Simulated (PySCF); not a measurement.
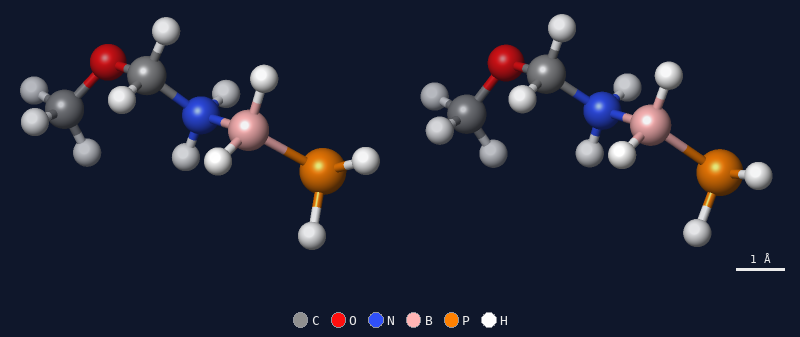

Two geometries of C2H11BNOP, drawn at one scale. One is the start of a relaxation, the other its converged end. Style: ball-and-stick. Shown at a tilt.

Computed with PySCF, PBE0-D3(BJ)/def2-SVP geometry optimisation, gas phase. 

Q: Which geometry has the lower energy?

A: The left one is the relaxed one. The start comes from GFN2-xTB. The largest move after the best rigid fit is that of an H atom, 0.36 Å. By element the largest moves are H 0.36 Å, B 0.12 Å, C 0.11 Å, N 0.10 Å, P 0.07 Å, O 0.05 Å. Some distances before and after: H–P 1.378 → 1.424 Å, B–H 1.187 → 1.222 Å, C–O 1.392 → 1.378 Å, B–N 1.641 → 1.629 Å. Among the angles between lasting bonds that change: P–B–H 113.6° → 116.9°, B–P–H 98.4° → 101.3°, H–P–H 91.9° → 94.2°. The energy falls by 11.2 kJ/mol in 8 geometry steps. Largest force component: 1 eV/Å at the start, 0.021 eV/Å at the end. The run took roughly 70 core-seconds on a shared host.
